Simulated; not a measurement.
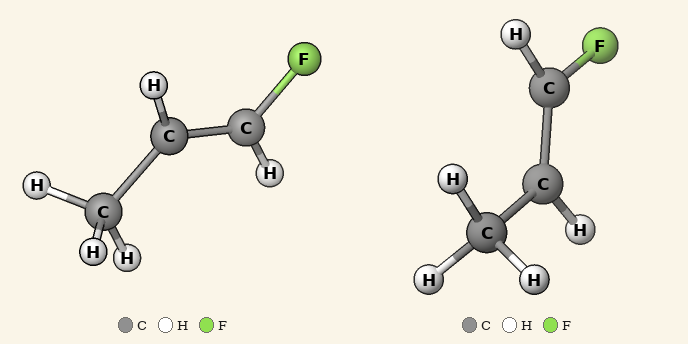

Both panels show the same species.

The computed structure is the end point of a PBE0-D4/def2-TZVP optimisation.

What is the molecular formula?

C3H5F, 9 atoms: 3 carbon, 5 hydrogen and 1 fluorine.

How many sets of symmetry-equivalent atoms are there?

8: 1 C, 1 C, 1 H, 1 C, 1 F, 1 H, 1 H, 2 H.

The parts below concern this one geometry. Atoms keep their numbers from picture to picture.

## Shape

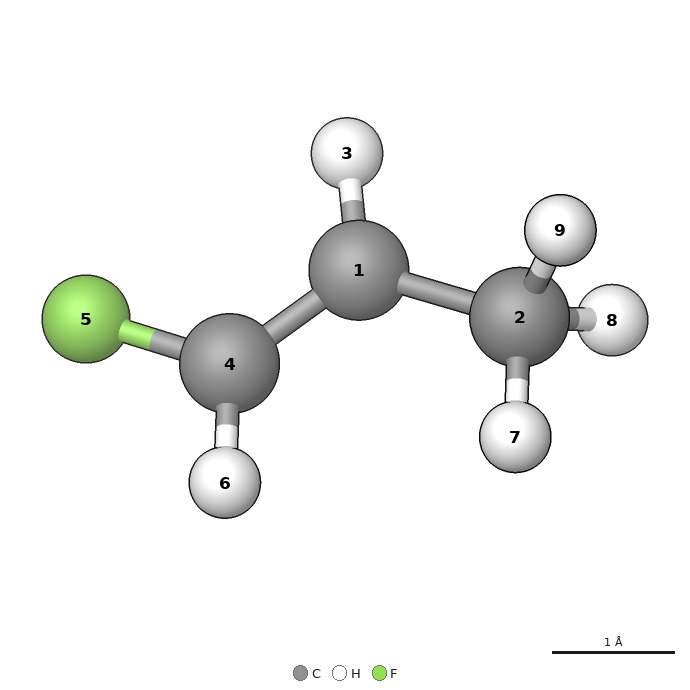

Atoms carry their numbers in the input.

What is the geometry at C1?

C1 has 3 neighbours (C2 at 1.49, H3 at 1.09, C4 at 1.32 Å); the arrangement is trigonal planar.

How are the neighbours of atom 2 arranged?

C2 has 4 neighbours (C1 at 1.49, H7 at 1.09, H8 at 1.09, H9 at 1.09 Å); the arrangement is tetrahedral.

Describe the coordination of atom 4.

C4 has 3 neighbours (C1 at 1.32, F5 at 1.34, H6 at 1.09 Å); the arrangement is trigonal planar.

What is the dihedral angle C2–C1–C4–F5?

180° in size, that is anti.

## Electronic properties

Properties computed with RKS PBE0-D4/def2-TZVP.

Computed properties:

- dipole moment: 1.69 D
- dispersion correction: −9.5 kJ/mol

## Thermal motion

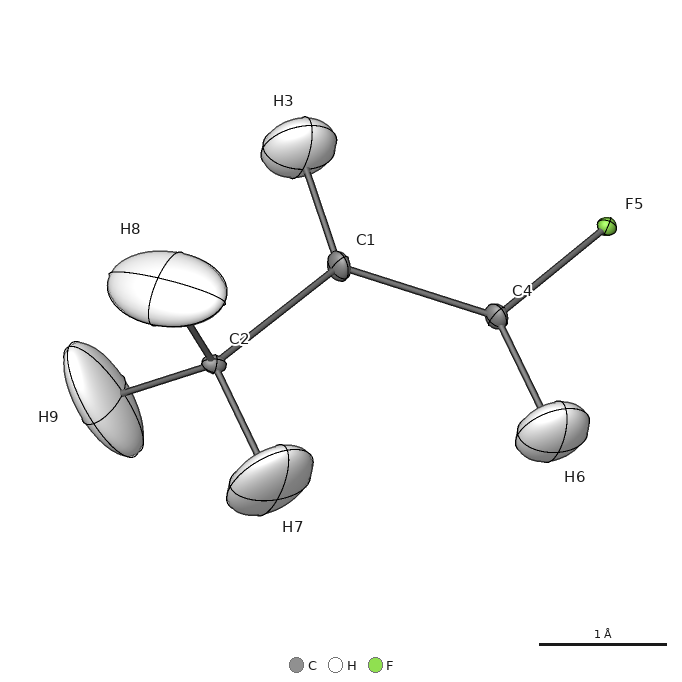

Displacement ellipsoids at the 50 % level, enlarged 1.5 times, from the internal vibrations of the free molecule (harmonic, no overall translation or rotation; no half-axis is drawn under 0.075 Å). Vibrations computed with RKS PBE0-D4/def2-TZVP. Temperature: 298 K.

List U_eq and the three principal root-mean-square amplitudes for each kind of atom.

```csv
atom,U_eq (Å²),rms amplitudes (Å)
C1,0.0024,"0.031, 0.051, 0.062"
C2,0.0013,"0.031, 0.034, 0.043"
H3,0.0154,"0.084, 0.127, 0.151"
C4,0.0020,"0.031, 0.045, 0.054"
F5,0.0010,"0.027, 0.034, 0.035"
H6,0.0156,"0.080, 0.126, 0.157"
H7,0.0232,"0.076, 0.148, 0.205"
"H8, H9",0.0268,"0.079, 0.139, 0.234"
```

## Charges

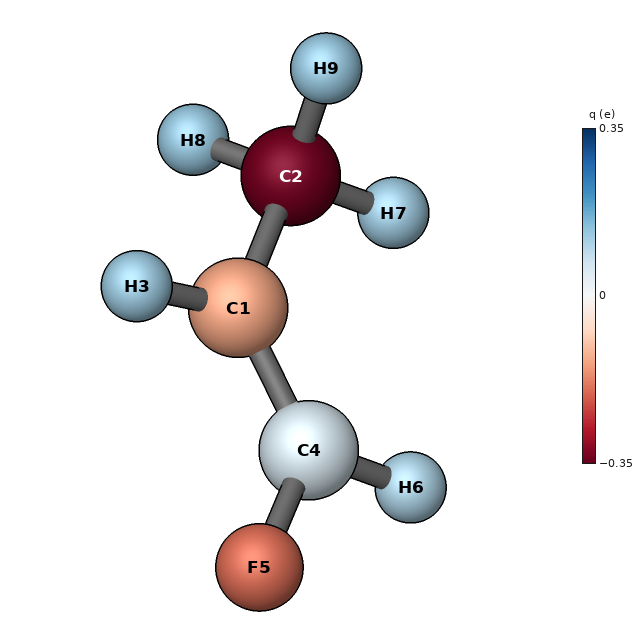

Atoms are coloured by their Mulliken charges. Properties computed with RKS PBE0-D4/def2-TZVP.

Which atom carries the highest charge (most positive or least negative)?

H3, H8, H9 (0.13 e).

And the lowest?

C2 (−0.34 e).

Give the Mulliken charges atom by atom.

| atom | value (e) |
| --- | --- |
| C1 | −0.14 |
| C2 | −0.34 |
| H3 | 0.13 |
| C4 | 0.05 |
| F5 | −0.19 |
| H6 | 0.11 |
| H7 | 0.12 |
| H8 | 0.13 |
| H9 | 0.13 |

Mulliken values depend strongly on the basis set and can even reverse the polarity of a bond.

Wall times with 9 atoms in the input: PBE0-D4/def2-TZVP relaxation, 8 s; PBE0-D4/def2-TZVP vibrational analysis, 37 s. They ran on 4 threads (processor not recorded). Each time covers all that its run computed. The program was a development build.
